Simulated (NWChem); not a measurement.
# Geometry relaxation of BBr3 (part 1 of 4)

- system: BBr3
- method: HF/3-21G, RHF (NWChem 7.3.0)

The geometry comes from this level: PBE0-D4/def2-TZVP.

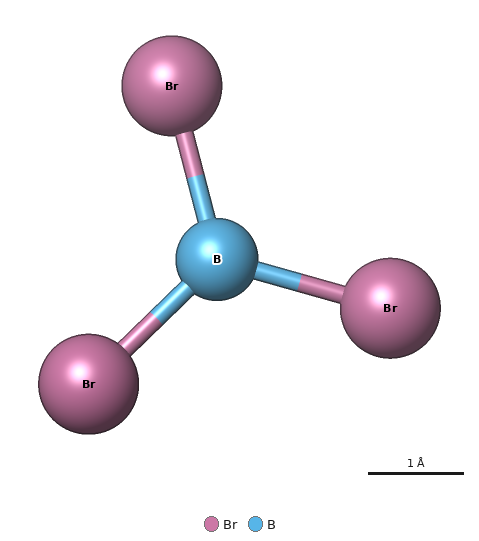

**Figure 1.** The structure as given in the input (ball-and-stick view, seen on its broad side). Bond lengths as drawn: B–Br 1.90 Å.

Summary:

- outcome: converged
- total energy: −7704.768467 hartree
- basis functions: 75
- largest force: 0.000 eV/Å
- zero-point energy: 0.005820 hartree
- wavenumbers, lowest and highest: 167 and 772 cm⁻¹
- hardware: 1 thread of AMD EPYC (Zen 3), 24 GiB of memory available, shared host
- wall time: 25 s
- peak memory: 0.13 GiB

Further notes kept with the run: entropy took another symmetry number than the shape has.

Input file:
```
start geom
title "BBr3"
memory 2200 mb
charge 0

geometry units au
  Br    -2.91246480    -1.77827008     1.09432150
  B      0.00001890     0.00000000     0.00000000
  Br     3.22015001    -0.84820357     1.32420668
  Br    -0.30770410     2.62647365    -2.41852819
end

basis spherical bse
  * library 3-21G
end

scf
  thresh 1e-07
  maxiter 80
  print low
end

driver
  maxiter 60
end

freq
  temp 2 298.15 500
end

task scf optimize
task scf frequencies
```

Command:
```bash
nwchem geom.nw > geom.out
```

The program's output:
```
Northwest Computational Chemistry Package (NWChem) 7.3.0
             --------------------------------------------------------

           Job information
           ---------------

    nwchem branch   = 7.3.0
    use scalapack   = T
    input           = geom.nw
    prefix          = geom.
    data base       = ./geom.db
    status          = startup
    nproc           =        1

           Memory information
           ------------------

    heap     =     72089600 doubles =      550.0 Mbytes
    stack    =     72089597 doubles =      550.0 Mbytes
    global   =    144179200 doubles =     1100.0 Mbytes (distinct from heap & stack)
    total    =    288358397 doubles =     2200.0 Mbytes
    verify   = yes
    hardfail = no

           Directory information
           ---------------------

  0 permanent = .
  0 scratch   = .

                                NWChem Input Module
                                -------------------

                                       BBr3
                                       ----
 C3H symmetry detected

          ------
          auto-z
          ------
  Looking for out-of-plane bends
  no constraints, skipping    0.0000000000000000
  no constraints, skipping    0.0000000000000000

                             Geometry "geometry" -> ""
                             -------------------------

 Output coordinates in a.u. (scale by  1.000000000 to convert to a.u.)

  No.       Tag          Charge          X              Y              Z
 ---- ---------------- ---------- -------------- -------------- --------------
    1 Br                  35.0000    -3.53630859     0.58036281     0.00000000
    2 B                    5.0000     0.00000000    -0.00000000     0.00000000
    3 Br                  35.0000     1.26554536    -3.35271447     0.00000000
    4 Br                  35.0000     2.27076323     2.77235167     0.00000000

      Atomic Mass
      -----------

      Br                79.916500
      B                 11.009310

 Effective nuclear repulsion energy (a.u.)     738.5731829813

            Nuclear Dipole moment (a.u.)
            ----------------------------
        X                 Y               Z
 ---------------- ---------------- ----------------
     0.0000000000     0.0000000000     0.0000000000

      Symmetry information
      --------------------

 Group name             C3h
 Group number             22
 Group order               6
 No. of unique centers     2

      Symmetry unique atoms

     1    2

                                Z-matrix (autoz)
                                --------

 Units are Angstrom for bonds and degrees for angles

      Type          Name      I     J     K     L     M      Value
      ----------- --------  ----- ----- ----- ----- ----- ----------
    1 Stretch                  1     2                       1.89637
    2 Stretch                  2     3                       1.89637
    3 Stretch                  2     4                       1.89637
    4 Bend                     1     2     3               120.00000
    5 Bend                     1     2     4               120.00000
    6 Bend                     3     2     4               120.00000
    7 Torsion                  1     2     3     4         180.00000
    8 Torsion                  1     2     4     3        -180.00000
    9 Torsion                  3     2     1     4        -180.00000
   10 Torsion                  1     4     2     3         180.00000
   11 Torsion                  3     1     2     4         180.00000
   12 Torsion                  1     3     2     4        -180.00000

            XYZ format geometry
            -------------------
     4
 geometry
 Br                   -1.87133405     0.30711479     0.00000000
 B                     0.00000000    -0.00000000     0.00000000
 Br                    0.66969781    -1.77418022     0.00000000
 Br                    1.20163624     1.46706543     0.00000000

 ==============================================================================
                                internuclear distances
 ------------------------------------------------------------------------------
       center one      |      center two      | atomic units |       a.u.
 ------------------------------------------------------------------------------
    2 B                |   1 Br               |     3.58362  |     3.58362
    3 Br               |   2 B                |     3.58362  |     3.58362
    4 Br               |   2 B                |     3.58362  |     3.58362
 ------------------------------------------------------------------------------
                         number of included internuclear distances:          3
 ==============================================================================

 ==============================================================================
                                 internuclear angles
 ------------------------------------------------------------------------------
        center 1       |       center 2       |       center 3       |  degrees
 ------------------------------------------------------------------------------
    1 Br               |   2 B                |   3 Br               |   120.00
    1 Br               |   2 B                |   4 Br               |   120.00
    3 Br               |   2 B                |   4 Br               |   120.00
 ------------------------------------------------------------------------------
                            number of included internuclear angles:          3
 ==============================================================================

 Summary of "ao basis" -> "" (spherical)
 ------------------------------------------------------------------------------
       Tag                 Description            Shells   Functions and Types
 ---------------- ------------------------------  ------  ---------------------
 *                           3-21G                    on all atoms

                           NWChem Geometry Optimization
                           ----------------------------

                                       BBr3

  no constraints, skipping    0.0000000000000000
 maximum gradient threshold         (gmax) =   0.000450
 rms gradient threshold             (grms) =   0.000300
 maximum cartesian step threshold   (xmax) =   0.001800
 rms cartesian step threshold       (xrms) =   0.001200
 fixed trust radius                (trust) =   0.300000
 maximum step size to saddle      (sadstp) =   0.100000
 energy precision                  (eprec) =   1.0D-07
 maximum number of steps          (nptopt) =   60
 initial hessian option           (inhess) =    0
 line search option               (linopt) =    1
 hessian update option            (modupd) =    1
 saddle point option              (modsad) =    0
 initial eigen-mode to follow     (moddir) =    0
 initial variable to follow       (vardir) =    0
 follow first negative mode     (firstneg) =    T
 apply conjugacy                    (opcg) =    F
 source of zmatrix                         =   autoz

          -------------------
          Energy Minimization
          -------------------

 Names of Z-matrix variables
    1              2              3              4              5
    6              7              8              9             10
   11             12

 Variables with the same non-blank name are constrained to be equal

 Using diagonal initial Hessian
 Scaling for Hessian diagonals: bonds = 1.00  angles = 0.25  torsions = 0.10

          --------
          Step   0
          --------

                         Geometry "geometry" -> "geometry"
                         ---------------------------------

 Output coordinates in a.u. (scale by  1.000000000 to convert to a.u.)

  No.       Tag          Charge          X              Y              Z
 ---- ---------------- ---------- -------------- -------------- --------------
    1 Br                  35.0000    -3.53630859     0.58036281     0.00000000
    2 B                    5.0000     0.00000000    -0.00000000     0.00000000
    3 Br                  35.0000     1.26554536    -3.35271447     0.00000000
    4 Br                  35.0000     2.27076323     2.77235167     0.00000000

      Atomic Mass
      -----------

      Br                79.916500
      B                 11.009310

 Effective nuclear repulsion energy (a.u.)     738.5731829813

            Nuclear Dipole moment (a.u.)
            ----------------------------
        X                 Y               Z
 ---------------- ---------------- ----------------
     0.0000000000     0.0000000000     0.0000000000

      Symmetry information
      --------------------

 Group name             C3h
 Group number             22
 Group order               6
 No. of unique centers     2

      Symmetry unique atoms

     1    2

                      Basis "ao basis" -> "ao basis" (spherical)
                      -----
  [basis functions not shown]

 Summary of "ao basis" -> "ao basis" (spherical)
 ------------------------------------------------------------------------------
       Tag                 Description            Shells   Functions and Types
 ---------------- ------------------------------  ------  ---------------------
 Br                          3-21G                  10       22   5s4p1d
 B                           3-21G                   5        9   3s2p

                                 NWChem SCF Module
                                 -----------------

                                       BBr3

  ao basis        = "ao basis"
  functions       =    75
  atoms           =     4
  closed shells   =    55
  open shells     =     0
  charge          =   0.00
  wavefunction    = RHF
  input vectors   = atomic
  output vectors  = ./geom.movecs
  use symmetry    = T
  symmetry adapt  = T

 Forming initial guess at       0.1s

 Starting SCF solution at       0.2s

       Final RHF  results
       ------------------

         Total SCF energy =  -7704.766988996545
      One-electron energy = -12217.604411505679
      Two-electron energy =   3774.264239527880
 Nuclear repulsion energy =    738.573182981253

        Time for solution =      2.4s

                              NWChem Gradients Module
                              -----------------------

                         RHF ENERGY GRADIENTS

    atom               coordinates                        gradient
                 x          y          z           x          y          z
   1 Br     -3.536309   0.580363   0.000000    0.015005  -0.002463   0.000000
   2 B       0.000000  -0.000000   0.000000   -0.000000   0.000000   0.000000
   3 Br      1.265545  -3.352714   0.000000   -0.005370   0.014226   0.000000
   4 Br      2.270763   2.772352   0.000000   -0.009635  -0.011764   0.000000

  no constraints, skipping    0.0000000000000000

@ ---- ---------------- -------- -------- -------- -------- -------- --------
@    0   -7704.76698900  0.0D+00  0.01521  0.00760  0.00000  0.00000      3.3

                                Z-matrix (autoz)
                                --------

 Units are Angstrom for bonds and degrees for angles

      Type          Name      I     J     K     L     M      Value     Gradient
      ----------- --------  ----- ----- ----- ----- ----- ---------- ----------
    1 Stretch                  1     2                       1.89637   -0.01521
    2 Stretch                  2     3                       1.89637   -0.01521
    3 Stretch                  2     4                       1.89637   -0.01521
    4 Bend                     1     2     3               120.00000    0.00000
    5 Bend                     1     2     4               120.00000    0.00000
    6 Bend                     3     2     4               120.00000   -0.00000
    7 Torsion                  1     2     3     4         180.00000   -0.00000
    8 Torsion                  1     2     4     3        -180.00000    0.00000
    9 Torsion                  3     2     1     4        -180.00000   -0.00000
   10 Torsion                  1     4     2     3         180.00000    0.00000
   11 Torsion                  3     1     2     4         180.00000   -0.00000
   12 Torsion                  1     3     2     4        -180.00000   -0.00000

  no constraints, skipping    0.0000000000000000
  no constraints, skipping    0.0000000000000000
  no constraints, skipping    0.0000000000000000
                                 NWChem SCF Module
                                 -----------------

                                       BBr3

  ao basis        = "ao basis"
  functions       =    75
  atoms           =     4
  closed shells   =    55
  open shells     =     0
  charge          =   0.00
  wavefunction    = RHF
  input vectors   = ./geom.movecs
  output vectors  = ./geom.movecs
  use symmetry    = T
  symmetry adapt  = T

 Forming initial guess at       3.3s

 Starting SCF solution at       3.3s

       Final RHF  results
       ------------------

         Total SCF energy =  -7704.768105078064
      One-electron energy = -12204.020463212521
      Two-electron energy =   3767.459889037724
 Nuclear repulsion energy =    731.792469096733

        Time for solution =      1.9s

 Line search:
     step= 1.00 grad=-1.5D-03 hess= 4.0D-04 energy=  -7704.768105 mode=downhill
 new step= 1.90                   predicted energy=  -7704.768428
  no constraints, skipping    0.0000000000000000
  no constraints, skipping    0.0000000000000000
  no constraints, skipping    0.0000000000000000

          --------
          Step   1
          --------

                         Geometry "geometry" -> "geometry"
                         ---------------------------------

 Output coordinates in a.u. (scale by  1.000000000 to convert to a.u.)

  No.       Tag          Charge          X              Y              Z
 ---- ---------------- ---------- -------------- -------------- --------------
    1 Br                  35.0000    -3.59855817     0.59057892     0.00000000
    2 B                    5.0000     0.00000000     0.00000000     0.00000000
    3 Br                  35.0000     1.28782274    -3.41173225     0.00000000
    4 Br                  35.0000     2.31073544     2.82115333     0.00000000

      Atomic Mass
      -----------

      Br                79.916500
      B                 11.009310

 Effective nuclear repulsion energy (a.u.)     725.7969897386

            Nuclear Dipole moment (a.u.)
            ----------------------------
        X                 Y               Z
 ---------------- ---------------- ----------------
    -0.0000000000     0.0000000000     0.0000000000

      Symmetry information
      --------------------

 Group name             C3h
 Group number             22
 Group order               6
 No. of unique centers     2

      Symmetry unique atoms

     1    2

                                 NWChem SCF Module
                                 -----------------

                                       BBr3

  ao basis        = "ao basis"
  functions       =    75
  atoms           =     4
  closed shells   =    55
  open shells     =     0
  charge          =   0.00
  wavefunction    = RHF
  input vectors   = ./geom.movecs
  output vectors  = ./geom.movecs
  use symmetry    = T
  symmetry adapt  = T

 Forming initial guess at       5.3s

 Starting SCF solution at       5.3s

       Final RHF  results
       ------------------

         Total SCF energy =  -7704.768463298798
      One-electron energy = -12192.008830147628
      Two-electron energy =   3761.443377110223
 Nuclear repulsion energy =    725.796989738607

        Time for solution =      1.9s

                              NWChem Gradients Module
                              -----------------------

                         RHF ENERGY GRADIENTS

    atom               coordinates                        gradient
                 x          y          z           x          y          z
   1 Br     -3.598558   0.590579   0.000000    0.000754  -0.000124   0.000000
   2 B       0.000000   0.000000   0.000000   -0.000000   0.000000   0.000000
   3 Br      1.287823  -3.411732   0.000000   -0.000270   0.000715   0.000000
   4 Br      2.310735   2.821153   0.000000   -0.000484  -0.000591   0.000000

  no constraints, skipping    0.0000000000000000

  ---- ---------------- -------- -------- -------- -------- -------- --------
@    1   -7704.76846330 -1.5D-03  0.00076  0.00038  0.03154  0.06225      7.9

                                Z-matrix (autoz)
                                --------

 Units are Angstrom for bonds and degrees for angles
```
